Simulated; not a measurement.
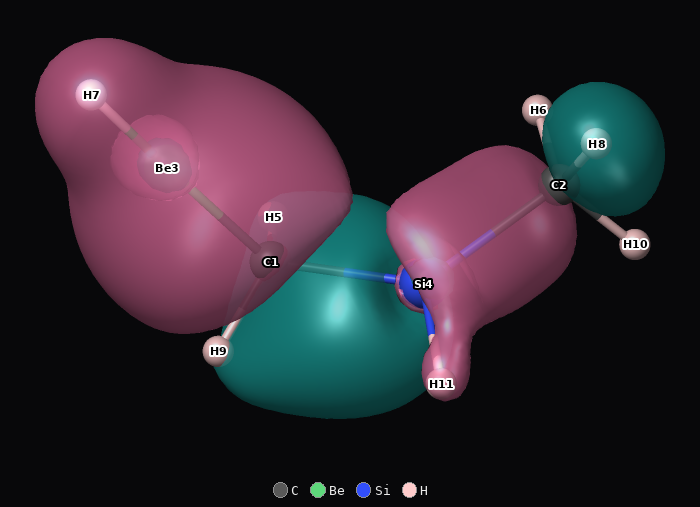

The picture shows: C2H7BeSi (charge +1). The HOMO−1 at ±0.08 Å⁻³ᐟ² (teal and pink are the two phases), seen across its widest extent.

Geometry: B3LYP-D3(BJ)/def2-SVP.

Level of theory: isolated molecule in a Gaussian basis; Kohn-Sham density functional theory, functional PBE0.

| atom | x (Å) | y (Å) | z (Å) |
| --- | --- | --- | --- |
| C | 0.5266 | 1.3393 | -0.0784 |
| C | -0.8054 | -1.5638 | 0.1967 |
| Be | 0.6205 | 2.2369 | 1.3929 |
| Si | -0.8397 | 0.2048 | -0.2850 |
| H | 1.5059 | 0.8226 | -0.1006 |
| H | 0.1602 | -1.8743 | 0.6210 |
| H | 0.6697 | 2.8974 | 2.5275 |
| H | -1.6156 | -1.7647 | 0.9218 |
| H | 0.4912 | 2.1546 | -0.8283 |
| H | -1.0296 | -2.1827 | -0.6926 |
| H | -2.1122 | 0.7420 | -0.8160 |

Q: Where does this orbital lie, and at what energy?

A: By Hirshfeld shares it lies mainly on C1 (about 45 %), Be3 (about 20 %) and Si4 (about 15 %). Its energy is −14.69 eV.

Cost: the run behind this (11 atoms in its input) took 5.1 s of wall time on 2 threads of Arm Neoverse V1. The host was shared, so the time is rough. The program was a development build.
